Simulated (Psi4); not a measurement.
# One shape, several levels: BeH4N2 (SMILES [NH2][Be][NH2])

Wanted: a comparison of 3 runs (HF/def2-SVP, PBE0/def2-SVP, EDF2/def2-TZVP) of BeH4N2. 

The calculation is run with Psi4 1.11.

## Step 1: Starting point

BeH4N2 has 7 atoms, charge 0, and is taken as a singlet. As SMILES, `[NH2][Be][NH2]`. Geometry: a GFN2-xTB relaxation, a rough one for these elements and not checked as a minimum.

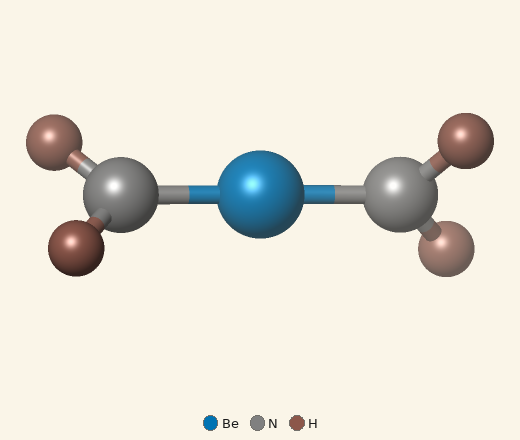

The structure, seen from a chosen angle (beryllium blue, nitrogen grey, hydrogen brown).

## Step 2: The energy at HF/def2-SVP (run 1)

Contents of calc.py:

```python
import psi4

psi4.set_memory('1600 MB')
psi4.set_num_threads(1)
psi4.core.set_output_file('psi4.out', False)

mol = psi4.geometry("""
Be     0.01836814    -0.00548021     0.00001890
N      0.00548021    -0.02789236     2.86514606
H      0.13082574     1.47793590     4.01774671
H     -0.14592465    -1.54600384     3.99786679
N      0.00483770     0.02549241    -2.86493819
H      1.50558260    -0.09259658    -4.02477649
H     -1.51916973     0.16856357    -3.99106378
units bohr
symmetry c1
no_reorient
no_com
""")

psi4.set_options({
    'puream': True,
    'e_convergence': 1e-09,
    'd_convergence': 1e-08,
    'scf_type': 'pk',
})

E, wfn = psi4.energy('scf/def2-SVP', return_wfn=True)
psi4.oeprop(wfn, 'MAYER_INDICES', 'LOWDIN_CHARGES', 'MULLIKEN_CHARGES')
print(f'total energy {E:.8f} hartree = {E * 27.211386:.5f} eV')
for k, v in sorted(psi4.core.scalar_variables().items()):
    print(f'{k:45s} {v:18.10f}')
```

Launch:

```sh
python calc.py
```

psi4.out:

```text
=> Loading Basis Set <=

    Name: DEF2-SVP
    Role: ORBITAL
    Keyword: BASIS

         ---------------------------------------------------------
                                   SCF
                              RHF Reference
                        1 Threads,   1525 MiB Core
         ---------------------------------------------------------

  ==> Geometry <==

    Molecular point group: c1
    Full point group: C1

    Geometry (in Bohr), charge = 0, multiplicity = 1:

[... 89 lines left out ...]
   @RHF iter SAD:  -124.70846387954693   -1.24708e+02   0.00000e+00
[... 4 lines left out ...]
   @RHF iter   5:  -125.84134506226974   -4.88359e-05   2.51627e-05 DIIS
[... 4 lines left out ...]
   @RHF iter  10:  -125.84134805862972   -1.63425e-12   2.74604e-09 DIIS
[... 34 lines left out ...]
    One-Electron Energy =                -273.2529651693517962
[... 18 lines left out ...]
 Dipole Z            :         -0.0015329            0.0013039           -0.0002290
[... 46 lines left out ...]
                 6                   7

    1     0.00989484901118     0.00943132369900
    2     0.00036526148530     0.00025905582725
    3    -0.00004148073094    -0.00004079707977
    4    -0.00004185368201    -0.00004038477567
    5     0.96829085963171     0.96831328340390
    6     0.00000000000000     0.00166666163695
    7     0.00166666163695     0.00000000000000

  Atomic Valences:

 #  #
 Irrep: 1
      1:    2.114171629464290
      2:    3.098044718464644
      3:    0.979764708771037
      4:    0.979941988564216
      5:    3.098033880662565
      6:    0.980134297352187
      7:    0.979589142711665
```

The script printed:

```text
total energy -125.84134806 hartree = -3424.31750 eV
CURRENT ENERGY                                   -125.8413480586
CURRENT REFERENCE ENERGY                         -125.8413480586
DD SOLVATION ENERGY                                 0.0000000000
HF KINETIC ENERGY                                 125.2856879252
HF POTENTIAL ENERGY                              -251.1270359838
HF TOTAL ENERGY                                  -125.8413480586
HF VIRIAL RATIO                                     2.0044351445
NUCLEAR REPULSION ENERGY                           51.6818355286
ONE-ELECTRON ENERGY                              -273.2529651694
PCM POLARIZATION ENERGY                             0.0000000000
PE ENERGY                                           0.0000000000
SCF ITERATION ENERGY                             -125.8413480586
SCF ITERATIONS                                     10.0000000000
SCF TOTAL ENERGY                                 -125.8413480586
TWO-ELECTRON ENERGY                                95.7297815821
```

Run time: 2.6 s. Hardware: 1 thread of AMD EPYC 7R43 (Zen 3), shared host; peak memory 0.19 GiB.

## Step 3: A single-point energy at PBE0/def2-SVP (run 2)

Contents of run.py:

```python
import psi4

psi4.set_memory('1600 MB')
psi4.set_num_threads(1)
psi4.set_output_file('run.log', False)

mol = psi4.geometry("""
0 1
Be
N 1 1.516222
H 2 1.005676 1 126.86763
H 2 1.005526 3 106.06673 1 -179.49162
N 1 1.516175 3 159.08211 2 178.48446
H 5 1.005632 1 127.29211 3 91.44969
H 5 1.005608 6 106.04134 1 -179.97462
symmetry c1
""")

options = {'reference': 'rks', 'puream': True, 'e_convergence': 1e-09, 'd_convergence': 1e-08, 'scf_type': 'pk', 'dft_radial_points': 99, 'dft_spherical_points': 590}
psi4.set_options(options)

energy_value = psi4.energy('pbe0/def2-SVP')
print('E =', round(energy_value, 9))
```

Launch:

```sh
python run.py
```

run.log:

```text
h
    h
    h

    -----------------------------------------------------------------------

    Memory:     1.5 GiB
    Threads:    1
                ecpint, einsums, f̶o̶r̶t̶e̶, gauxc, gcp, g̶d̶m̶a̶, geometric, g̶p̶u̶_̶d̶f̶c̶c̶,
                i̶n̶t̶e̶g̶r̶a̶t̶o̶r̶x̶x̶, i̶p̶i̶, libefp, m̶d̶i̶, m̶p̶2̶d̶, m̶r̶c̶c̶, ooo,
                o̶p̶e̶n̶f̶e̶r̶m̶i̶o̶n̶p̶s̶i̶4̶, pcmsolver, p̶s̶i̶4̶f̶o̶c̶k̶c̶i̶, p̶s̶i̶x̶a̶s̶,
                p̶y̶e̶i̶n̶s̶u̶m̶s̶, r̶e̶s̶p̶, s̶i̶m̶i̶n̶t̶, s̶n̶s̶m̶p̶2̶,
                v̶2̶r̶d̶m̶_̶c̶a̶s̶s̶c̶f̶

[... 160 lines left out ...]
   @RKS iter SAD:  -125.67047732921768   -1.25670e+02   0.00000e+00
[... 4 lines left out ...]
   @RKS iter   5:  -126.47594030968150   -2.61941e-04   3.16382e-05 DIIS
[... 4 lines left out ...]
   @RKS iter  10:  -126.47594171645416   -4.12115e-13   1.82735e-09 DIIS
[... 37 lines left out ...]
    One-Electron Energy =                -273.3774619303641771
[... 4 lines left out ...]
    Total Energy =                       -126.4759417164541588
[... 9 lines left out ...]
 ------------------------------------------------------------------------------------
     Multipole            Electronic (a.u.)      Nuclear  (a.u.)        Total (a.u.)
 ------------------------------------------------------------------------------------

 L = 1.  Multiply by 2.5417464519 to convert [e a0] to [Debye]
 Dipole X            :         -0.0289768            0.0343280            0.0053512
 Dipole Y            :          0.0061505           -0.0064683           -0.0003179
 Dipole Z            :         -0.0000430           -0.0001465           -0.0001895
 Magnitude           :                                                    0.0053639

 ------------------------------------------------------------------------------------

	total time  =          9 seconds =       0.15 minutes
```

The script printed:

```text
E = -126.475941716
```

It took 11 s on 1 thread of AMD EPYC 7R43 (Zen 3), shared host; peak memory 0.75 GiB.

## Step 4: The polarisability at EDF2/def2-TZVP (run 3)

Contents of beh4n2.dat:

```
memory 1600 mb

molecule geom {
  0 1
  Be     0.009720    -0.002900     0.000010
  N      0.002900    -0.014760     1.516170
  H      0.069230     0.782090     2.126100
  H     -0.077220    -0.818110     2.115580
  N      0.002560     0.013490    -1.516060
  H      0.796720    -0.049000    -2.129820
  H     -0.803910     0.089200    -2.111980
}

set reference rks
set scf_type pk
set dft_nuclear_scheme becke

energy_value, wavefunction = properties("edf2/def2-TZVP", properties=['dipole_polarizabilities'], return_wfn=True)
```

Launch:

```sh
psi4 beh4n2.dat beh4n2.out -n 1
```

beh4n2.out:

```text
Psi4 1.11 release

   => Loading Basis Set <=

    Name: DEF2-TZVP
    Role: ORBITAL
    Keyword: BASIS

         ---------------------------------------------------------
                                   SCF
                              RKS Reference
                        1 Threads,   1525 MiB Core
         ---------------------------------------------------------

  ==> Geometry <==

    Molecular point group: c1
    Full point group: C1

    Geometry (in Angstrom), charge = 0, multiplicity = 1:

[... 95 lines left out ...]
    Weights Tolerance      =       1.00E-15
[... 53 lines left out ...]
   @RKS iter   4:  -126.69473203895892   -7.15879e-03   3.69833e-04 DIIS/ADIIS
[... 35 lines left out ...]
  @RKS Final Energy:  -126.69557160053289
[... 8 lines left out ...]
    VV10 Nonlocal Energy =                  0.0000000000000000
[... 33 lines left out ...]
    Convergence         =   1.000E-06
[... 11 lines left out ...]
    Solver has converged.

   ==> Response Properties <==

    => Dipole polarizabilities <=

              X          Y          Z
    ----- ---------- ---------- ----------
      X     26.62261   -0.00582   -0.00161
      Y     -0.00582   26.62400   -0.13006
      Z     -0.00161   -0.13006   40.52855

	total time  =         29 seconds =       0.48 minutes

    Psi4 run time: 0:00:29.77
```

Run time: 31 s. Hardware: 1 thread of AMD EPYC 7R43 (Zen 3), shared host; peak memory 0.61 GiB.

## Step 5: Overview of the runs

```
run           level            task  symmetry  SCF convergence threshold  energy (Eh)  dipole moment (D)  HOMO energy (eV)  LUMO energy (eV)  wall time
  1     HF/def2-SVP          energy        c1                      1e-09  -125.841348               0.01            -10.35              2.75      2.6 s
  2   PBE0/def2-SVP          energy        c1                      1e-09  -126.475942               0.01             -6.82              0.55       11 s
  3  EDF2/def2-TZVP  polarizability      auto                          –  -126.695572               0.01             -6.53             -0.33       31 s
```

## Step 6: Summary of results

| quantity | value |
| --- | --- |
| run 3: total energy | -126.69557 Eh |
| run 3: dipole moment | 0.01 D |
| run 3: HOMO energy | -6.53 eV |
| run 3: LUMO energy | -0.33 eV |
| run 3: HOMO–LUMO gap | 6.20 eV |
| run 3: mean static polarisability | 31.3 bohr³ |

What this shows: The HOMO–LUMO gap runs from 6.20 eV (EDF2/def2-TZVP) to 13.11 eV (HF/def2-SVP). Basis or surroundings differ between these two runs. Totals of different functionals can't be ranked against each other. All runs together took 45 s, the longest 31 s.
